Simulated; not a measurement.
# AlSi2Cl: further runs on a relaxed guess

The task, for AlSi2Cl: compute bands, density of states and charges.

Computed with an electronic-structure code (DFT PBE, scalar-relativistic, plane waves, PAW, unless a step's input says otherwise).

### Step 1. The starting structure

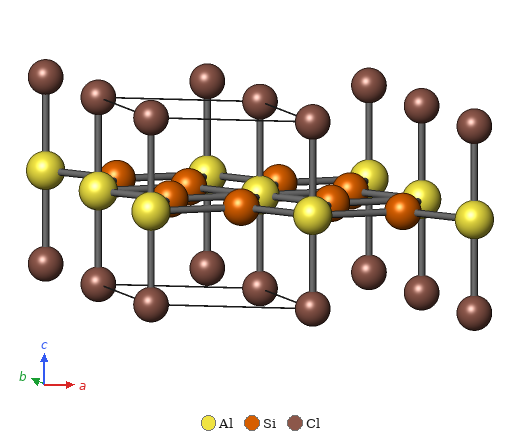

The starting structure, seen slightly off an axis (aluminium yellow, silicon orange, chlorine brown). 2×2×1 cells are drawn. Atoms on the faces are drawn again on the opposite ones.

As a file:

```cif
data_structure
_symmetry_space_group_name_H-M 'P6/mmm'
_symmetry_Int_Tables_number 191
_cell_length_a 4.4853
_cell_length_b 4.4853
_cell_length_c 5.1266
_cell_angle_alpha 90.000
_cell_angle_beta 90.000
_cell_angle_gamma 120.000
_cell_volume 89.32
loop_
_atom_site_label
_atom_site_type_symbol
_atom_site_symmetry_multiplicity
_atom_site_Wyckoff_symbol
_atom_site_fract_x
_atom_site_fract_y
_atom_site_fract_z
_atom_site_occupancy
Al1 Al 1 b 0.00000 0.00000 0.50000 1
Si1 Si 2 d 0.33333 0.66667 0.50000 1
Cl1 Cl 1 a 0.00000 0.00000 0.00000 1
```

It is the end of an earlier relaxation with the same method, starting from a generated guess, and another structure or a mixture of phases may lie lower. At a tolerance of 0.05 Å it has space group P6/mmm (No. 191); it has 22.33 Å³/atom, an uncorrected energy of +0.24 eV/atom over the elements.

### Step 2. Static run: bands, density of states and charges

input.yaml

```yaml
crystal:
  lattice:
    - [4.485309276, 0.0, 0.0]
    - [-2.242654638, 3.8843917768, 0.0]
    - [0.0, 0.0, 5.1265550799]
  atoms:
    - { symbol: Al, position: [0.0, 0.0, 0.5] }
    - { symbol: Si, position: [0.3333333333, 0.6666666667, 0.5] }
    - { symbol: Si, position: [0.6666666667, 0.3333333333, 0.5] }
    - { symbol: Cl, position: [0.0, 0.0, 0.0] }
basis:
  ecutwfc: 420
kpoints:
  mp_grid: { grid: [12, 12, 10] }
  band_path:
    path:
      - [[0.0, 0.0, 0.0], [0.5, 0.0, 0.0], [0.33333333, 0.33333333, 0.0], [0.0, 0.0, 0.0], [0.0, 0.0, 0.5], [0.5, 0.0, 0.5], [0.33333333, 0.33333333, 0.5], [0.0, 0.0, 0.5]]
      - [[0.5, 0.0, 0.5], [0.5, 0.0, 0.0]]
      - [[0.33333333, 0.33333333, 0.5], [0.33333333, 0.33333333, 0.0]]
    npoints: 14
hamiltonian:
  xc: pbe
scf:
  occupations: { method: gaussian, width: 0.1 }
  n_extra_bands: 10
output:
  forces: true
  stress: true
  eigenvalues: true
  populations: true
  dos: { projected: true, de: 0.02, nscf_kmesh: { grid: [18, 18, 15] } }
  bader: true
  write_density: true
  write_potential: true
  elf: true
  volumetric_format: npy
```

The run is started by

```
$ dft run input.yaml --threads 1 --pin off --max-ram 2048MiB --backend cpu --events-out ev --progress --plain --runs-dir out
```

Log:

```text
Warning: RAYON_NUM_THREADS=1 ignored (pool sized by the plan → 1); use --threads N
scf.n_extra_bands = 10 over 9 filled bands (N_el = 18.0): the run solves 19 bands
Engine: dft, aarch64-unknown-linux-gnu
Pseudopotentials: kind: paw
Pseudopotential: Al, paw, valence charge 3, recommended cutoff 420 eV (normal), Al.paw
Pseudopotential: Si, paw, valence charge 4, recommended cutoff 420 eV (normal), Si.paw
Pseudopotential: Cl, paw, valence charge 7, recommended cutoff 420 eV (normal), Cl.paw
Functional definition: PBE
  parameter kappa = 0.804
  parameter beta = 0.06672455060314922
  exchange = pbe_x(kappa = kappa, mu = beta*pi^2/3)
  correlation = pbe_c(beta = beta)
Crystal: 4 atoms, lattice volume = 89.318 Å³
Basis set: ecut = 420 eV, 1763 PW (Γ), exchange–correlation on 60×60×72 points (8 copies of the dense FFT grid, shifted against one another)
Bands: 19, of which v1, the nominal top of the filled ones, is band 9 counted from 1 (8 counted from 0)
Symmetry: 24 space group operations
Space group: P6/mmm (ITA 191), of the structure as read, at distance tolerance 4.5e-5 Å
k-points: 114 of 1440
Non-local potential: Al, projectors of the file, l = 0: 2, l = 1: 2, l = 2: 1
Non-local potential: Si, projectors of the file, l = 0: 2, l = 1: 2, l = 2: 2
Non-local potential: Cl, projectors of the file, l = 0: 2, l = 1: 2, l = 2: 2
PAW form: soft (Blöchl's): semilocal exchange-correlation on the pseudo side does not see the compensation charge
PAW one-centre angular grid: Al, 110 points (default); XC on 64 Gauss nodes
PAW one-centre angular grid: Si, 110 points (default); XC on 64 Gauss nodes
PAW one-centre angular grid: Cl, 110 points (default); XC on 64 Gauss nodes
Initial density: superposition of atomic densities (neutral atoms: chi_scale 0, normalization atom), corrected by the library's trained network
Initial wavefunctions: pseudopotential atomic-orbital guess
Functional: x = pbe(κ = 0.804, μ = 0.2195149727645171), c = pbe(β = 0.06672455060314922)
SCF iter   1: F=—  HF=-2887.607781 eV  |F-HF|=—  |Δ(HF+E_count)|=         —  Δρ=2.00e-3  dr2=3.50e-3  ethr=1.77e-3  ⟨swp⟩=6.3  Hψ=13772  notcnv=0  defer=149
preconditioner: auto → Kerker (q_TF=auto, 2.089 Å⁻¹)  [metal: Δε(μ)=0.022 eV  Ē_g=10.930 eV  σ=0.100 eV  W_gap=0.12  n_scr=20 (ndim 8)  ℏωp=16.7 eV  f_vac=0.007  D(μ)=2.72/eV (n_scr^D=20)]
SCF iter   2: F=—  HF=-2887.608304 eV  |F-HF|=—  |Δ(HF+E_count)|=   5.24e-4  Δρ=1.27e-3  dr2=1.59e-3  ethr=1.94e-5  ⟨swp⟩=2.0  Hψ=3706  notcnv=0  defer=172
SCF iter   3: F=—  HF=-2887.608639 eV  |F-HF|=—  |Δ(HF+E_count)|=   3.35e-4  Δρ=5.15e-4  dr2=3.53e-4  ethr=8.84e-6  ⟨swp⟩=2.6  Hψ=2733  notcnv=0  defer=172
SCF iter   4: F=—  HF=-2887.608590 eV  |F-HF|=—  |Δ(HF+E_count)|=   4.98e-5  Δρ=2.31e-4  dr2=8.71e-5  ethr=1.96e-6  ⟨swp⟩=1.4  Hψ=2066  notcnv=0  defer=172
SCF iter   5: F=—  HF=-2887.608602 eV  |F-HF|=—  |Δ(HF+E_count)|=   1.22e-5  Δρ=6.59e-5  dr2=1.06e-5  ethr=4.84e-7  ⟨swp⟩=2.3  Hψ=2807  notcnv=0  defer=172
SCF iter   6: F=—  HF=-2887.608608 eV  |F-HF|=—  |Δ(HF+E_count)|=   6.42e-6  Δρ=2.03e-5  dr2=1.41e-6  ethr=5.91e-8  ⟨swp⟩=2.6  Hψ=2686  notcnv=0  defer=172
SCF iter   7: F=—  HF=-2887.608609 eV  |F-HF|=—  |Δ(HF+E_count)|=   9.31e-7  Δρ=6.11e-6  dr2=1.09e-7  ethr=7.83e-9  ⟨swp⟩=2.5  Hψ=2663  notcnv=0  defer=172
SCF iter   8: F=-2887.608609 eV  HF=-2887.608609 eV  |F-HF|=1.16e-8  |Δ(HF+E_count)|=   4.83e-9  Δρ=2.84e-6  dr2=1.47e-8  ethr=5.56e-10  ⟨swp⟩=13.5  Hψ=15215  notcnv=0
SCF 1 converged in 8 iterations: F = -2887.608609 eV  dr2 = 1.47e-8
NSCF: frozen V_eff on 129 k-points
NSCF: frozen V_eff on 296 k-points
SCF converged after 8 iterations
Free energy (F): -2887.608609 eV
Harris-Foulkes:  -2887.608609 eV  (|F-HF|=1.16e-8)
Internal energy: -2887.594927 eV  (E = F + TS)
E sigma→0 (E₀):  -2887.601768 eV
Entropy (-TS):   -0.013682 eV (-3.420 meV/atom)
Fermi energy:    4.663455 eV
--- Per-component energies (eV) ---
  E_band       = -14.781781
  E_kinetic    = 261.299133
  E_local      = -339.238682  (includes V_loc(G=0)·N_el)
  E_nonlocal   = 90.380253
  E_hartree    = 109.521128
  E_xc         = -255.633797
  E_vxc        = -242.182166  (∫ρ·V_xc dr)
  E_paw        = -2150.736825  (= ΣΔE_a)
  E_vpaw       = -4.082081  (= ΣTr[D̂ρ^β])
  E_aug_tail   = 0.000104  (compensation charges beyond the density's cutoff)
  E_ewald      = -603.186241
  E_smearing   = -0.013682  (= −TS)
  E_closure    = -0.000000  (closes the sum)
  Σ components = -2887.608609   (vs F -2887.608609, Δ=0.00e0)
--- Forces (eV/Å), atoms counted from 1 ---
  atom   1  Al     0.00000000    -0.00000000     0.00000000
  atom   2  Si     0.00000000     0.00000000     0.00000000
  atom   3  Si     0.00000000    -0.00000000     0.00000000
  atom   4  Cl    -0.00000000     0.00000000     0.00000000
  max |Σ_I F_I| component: 1.48e-16 eV/Å
--- Stress (GPa, compression-positive) ---
        0.005120      -0.000000       0.000000
       -0.000000       0.005120       0.000000
        0.000000       0.000000       0.004938
  P = ⅓ Tr σ = 0.0051 GPa (0.051 kbar)
--- Band table (eV; the first three rows and the last of 114) ---
  k-point 0: bands = ["-10.5282", "-6.1494", "-0.7861", "1.4459", "1.4459", "2.0386", "2.0386", "2.5234", "4.0288", "4.0288", "4.3008", "5.5616", "8.8241", "9.2574", "11.2823", "11.2823", "12.2817", "12.2817", "14.3012"]
  k-point 1: bands = ["-10.5179", "-6.1930", "-0.6957", "1.4775", "1.4775", "2.0425", "2.0425", "2.5294", "3.9504", "3.9504", "4.0853", "5.7006", "8.7816", "9.5149", "11.4462", "11.4462", "12.0580", "12.0580", "13.5199"]
  k-point 2: bands = ["-10.4904", "-6.3044", "-0.4456", "1.5681", "1.5681", "2.0529", "2.0529", "2.5452", "3.5929", "3.7431", "3.7431", "6.0456", "8.6736", "10.1949", "11.6415", "11.6415", "11.9060", "11.9060", "12.3038"]
  k-point 113: bands = ["-10.3395", "-3.7186", "-3.7186", "-2.9432", "1.0787", "1.0787", "1.8476", "5.4063", "5.4063", "5.8464", "5.8464", "7.0366", "7.3959", "12.7606", "12.7975", "12.7975", "12.9477", "13.7766", "13.7766"]
--- Löwdin populations: 4 sites ---
  site symbol       q [e]
     0     Al      2.6866
     1     Si      3.8638
     2     Si      3.8638
     3     Cl      7.3052
  spilling = 0.015594 (of n_electrons = 18.000000)
--- Bader charges: 4 sites ---
  site symbol  charge [e]  shift [e]
     0     Al      1.8425     0.0048
     1     Si     -0.5269     0.0022
     2     Si     -0.5269     0.0022
     3     Cl     -0.7887     0.0004
  estimated error of the sums over rays = 2.5e-4 e
```

Wall time 65 s (1 thread of Arm Neoverse V2, shared host); peak memory 0.53 GiB.

Site by site:

| atom | Löwdin electrons | Bader charge (e) | Bader volume (Å³) |
| --- | --- | --- | --- |
| Al1 | 2.69 | +1.84 | 7.1 |
| Si2 | 3.86 | -0.53 | 25.3 |
| Si3 | 3.86 | -0.53 | 25.3 |
| Cl4 | 7.31 | -0.79 | 31.6 |

The Löwdin counts miss 0.28 of the 18 electrons, which the atomic orbitals do not span, so they are no charges.

bands.tsv at the labelled points (eV, zero at the Fermi level; the bands nearest the Fermi level):

```tsv
point	band 6	band 7	band 8	band 9	band 10	band 11	band 12	band 13
Γ	-2.62	-2.62	-2.14	-0.64	-0.64	-0.36	0.90	4.16
M	-3.17	-2.96	-2.22	-0.82	1.40	4.20	4.71	4.75
K	-2.84	-2.84	-0.08	-0.08	1.20	1.20	1.81	5.42
Γ	-2.62	-2.62	-2.14	-0.64	-0.64	-0.36	0.90	4.16
A	-2.58	-2.58	-2.35	-2.08	-1.53	-1.53	2.71	3.75
L	-3.96	-2.94	-1.36	0.16	0.50	3.77	4.26	5.04
H	-3.58	-2.82	0.74	0.74	1.18	1.18	2.37	2.73
A	-2.58	-2.58	-2.35	-2.08	-1.53	-1.53	2.71	3.75
L	-3.96	-2.94	-1.36	0.16	0.50	3.77	4.26	5.04
M	-3.17	-2.96	-2.22	-0.82	1.40	4.20	4.71	4.75
H	-3.58	-2.82	0.74	0.74	1.18	1.18	2.37	2.73
K	-2.84	-2.84	-0.08	-0.08	1.20	1.20	1.81	5.42
```

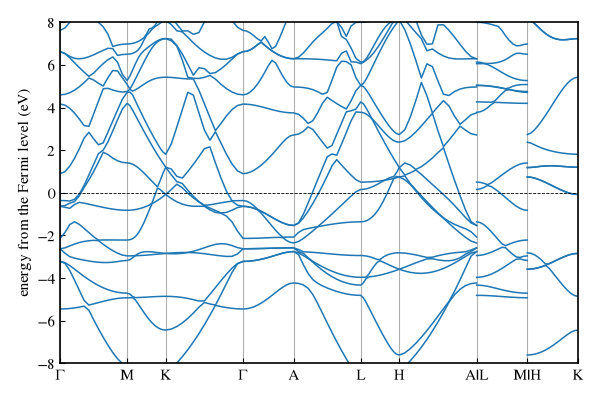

Bands along the path. 2 bands lie wholly below the window drawn.

States per cell in windows of 1 eV, from dos.tsv and pdos.tsv (zero at the Fermi level):

```
from  to  total  Al 3s  Al 3p  Si 3s  Si 3p  Cl 3p
  -8  -7   0.76   0.06   0.09   0.28   0.29   0.03
  -7  -6   0.83   0.10   0.09   0.20   0.34   0.09
  -6  -5   1.34   0.10   0.20   0.21   0.40   0.41
  -5  -4   1.51   0.04   0.24   0.15   0.47   0.58
  -4  -3   2.86   0.02   0.16   0.10   0.78   1.76
  -3  -2   2.57   0.07   0.06   0.18   0.33   1.88
  -2  -1   1.37   0.12   0.18   0.30   0.44   0.25
  -1   0   2.35   0.07   0.23   0.22   1.36   0.37
   0   1   1.72   0.09   0.15   0.15   1.07   0.16
   1   2   1.70   0.09   0.12   0.16   1.13   0.06
   2   3   1.25   0.13   0.13   0.13   0.69   0.02
   3   4   1.52   0.15   0.31   0.12   0.66   0.02
   4   5   1.64   0.14   0.41   0.10   0.45   0.05
   5   6   2.05   0.11   0.35   0.08   0.37   0.06
```

A further 4 or so states lie below the table's range.

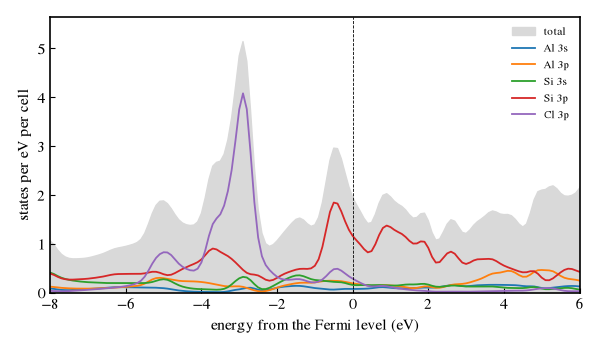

Total and projected density of states, smoothed over about 0.40 eV.

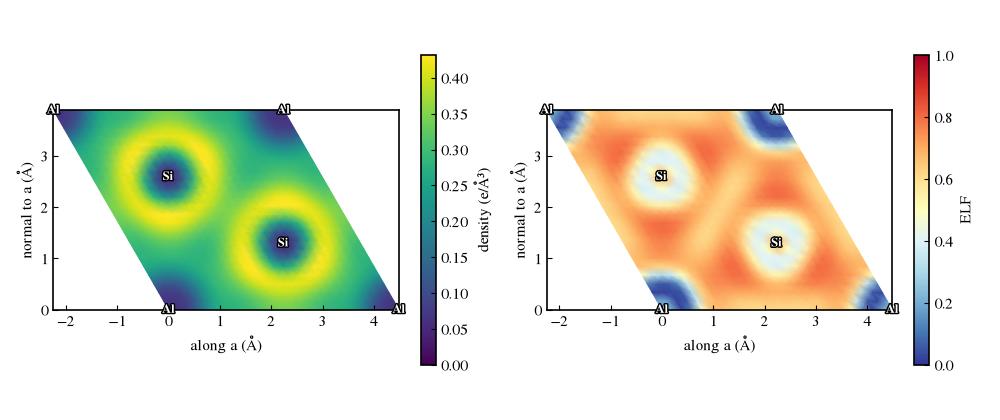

Density (left) and ELF (right) in the ab plane at z = 0.500 (fractional), which holds Al and Si. Only atoms in the plane are labelled. Both are smooth PAW fields of the valence electrons: close to the nuclei they are not physical.

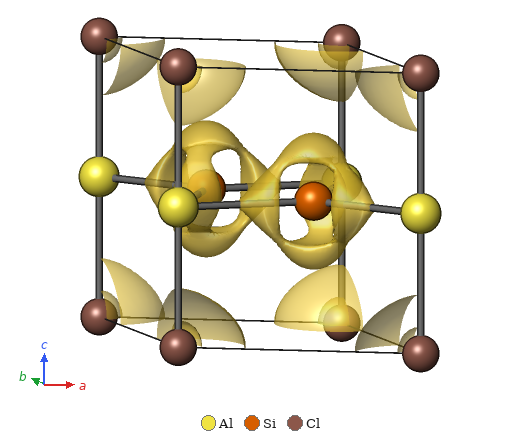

Surface of ELF = 0.75, a little under the main maxima, drawn in one cell.

Maxima of ELF outside the ion cores: 0.89 in the shell around Cl, 0.8 Å from Cl; 0.81 beside Si, off the lines to its neighbours, 1.0 Å from Si; 0.80 on the Si–Al line, 0.9 Å from Si.

### Step 3. Variant: xc_grid 1, pseudopotentials.kind nc, pseudopotentials.accuracy standard

input.yaml

```yaml
crystal:
  lattice:
    - [4.485309276, 0.0, 0.0]
    - [-2.242654638, 3.8843917768, 0.0]
    - [0.0, 0.0, 5.1265550799]
  atoms:
    - { symbol: Al, position: [0.0, 0.0, 0.5] }
    - { symbol: Si, position: [0.3333333333, 0.6666666667, 0.5] }
    - { symbol: Si, position: [0.6666666667, 0.3333333333, 0.5] }
    - { symbol: Cl, position: [0.0, 0.0, 0.0] }
basis:
  ecutwfc: 420
  xc_grid: 1
kpoints:
  mp_grid: { grid: [12, 12, 10] }
hamiltonian:
  xc: pbe
  pseudopotentials: { kind: nc, accuracy: standard }
scf:
  occupations: { method: gaussian, width: 0.1 }
output:
  forces: true
  eigenvalues: true
  stress: true
```

The run is started by

```
$ dft run input.yaml --threads 1 --pin off --max-ram 2048MiB --backend cpu --events-out ev --progress --plain --runs-dir out
```

Log, shortened:

```text
Warning: basis.ecutwfc = 420 eV is below the records' recommended 789.130201 eV, and the density's cutoff is lower with it unless basis.ecutrho_ratio is high enough to keep the records' density cutoff: compare with a run at a higher cutoff
Warning: RAYON_NUM_THREADS=1 ignored (pool sized by the plan → 1); use --threads N
[...]
Pseudopotentials: kind: nc
Pseudopotential: Al, nc, valence charge 3, recommended cutoff 544.227725 eV (normal), Al.nc.paw (PseudoDojo's, or run here from an input of PseudoDojo's; its table is named by hamiltonian.pseudopotentials.accuracy)
Pseudopotential: Si, nc, valence charge 4, recommended cutoff 489.804952 eV (normal), Si.nc.paw (PseudoDojo's, or run here from an input of PseudoDojo's; its table is named by hamiltonian.pseudopotentials.accuracy)
Pseudopotential: Cl, nc, valence charge 7, recommended cutoff 789.130201 eV (normal), Cl.nc.paw (PseudoDojo's, or run here from an input of PseudoDojo's; its table is named by hamiltonian.pseudopotentials.accuracy)
Functional definition: PBE
[...]
SCF iter   1: F=—  HF=-740.347052 eV  |F-HF|=—  |Δ(HF+E_count)|=         —  Δρ=6.00e-2  dr2=9.77e0  ethr=3.10e-3  ⟨swp⟩=6.6  Hψ=10531  notcnv=0
[...]
SCF iter   8: F=-738.379826 eV  HF=-738.379826 eV  |F-HF|=7.82e-8  |Δ(HF+E_count)|=   4.25e-6  Δρ=8.57e-6  dr2=8.20e-8  ethr=5.56e-10  ⟨swp⟩=5.8  Hψ=9690  notcnv=0
[...]
SCF converged after 8 iterations
Free energy (F): -738.379826 eV
[...]
E sigma→0 (E₀):  -738.372976 eV
Entropy (-TS):   -0.013699 eV (-3.425 meV/atom)
Fermi energy:    4.670066 eV
[...]
--- Forces (eV/Å), atoms counted from 1 ---
  atom   1  Al     0.00000000     0.00000000     0.00000000
  atom   2  Si     0.00000000     0.00000000     0.00000000
  atom   3  Si     0.00000000    -0.00000000     0.00000000
  atom   4  Cl     0.00000000    -0.00000000     0.00000000
[...]
--- Stress (GPa, compression-positive) ---
       -0.008899       0.000000       0.000000
       -0.000000      -0.008899       0.000000
        0.000000       0.000000      -0.026732
  P = ⅓ Tr σ = -0.0148 GPa (-0.148 kbar)
--- Band table (eV; the first three rows and the last of 114) ---
  k-point 0: bands = ["-10.5167", "-6.1450", "-0.7907", "1.4521", "1.4521", "2.0467", "2.0467", "2.5252", "4.0355", "4.0355", "4.3010", "5.5682", "8.8213"]
[...]
```

Run time: 8.9 s. Hardware: 1 thread of Arm Neoverse V2, shared host; peak memory 0.33 GiB.

| run | ending | energy change | pressure (GPa) | gap (eV) | force (eV/Å) | cycles | time |
| --- | --- | --- | --- | --- | --- | --- | --- |
| step 2 | converged | - | 0.0 | 0.00 | 0.00 | 8 | 65 s (other work) |
| variant | converged | not comparable | 0.0 | 0.00 | 0.00 | 8 | 8.9 s |

A change of potentials puts the total energy on another scale; pressure, gap, moments and forces, where computed, barely move. The cutoff is under what these potentials recommend, as the log warns, so basis error is mixed in.

### Step 4. Summary of results

| quantity | value |
| --- | --- |
| gap | none (metal) |
| states at the Fermi level | 1.85 per eV per cell |
| Bader charges | Al +1.84, Si -0.53, Cl -0.79 e |

**Reading.** Bands cross the Fermi level: a metal at this level of theory. Of the projected weight within 0.25 eV of the Fermi level, the largest part is Si 3p (62 %) and Cl 3p (15 %). Charge transfer between the atoms is strong (Bader charges up to 1.8 e). Spin polarisation was off, and a magnetic state may lie lower.
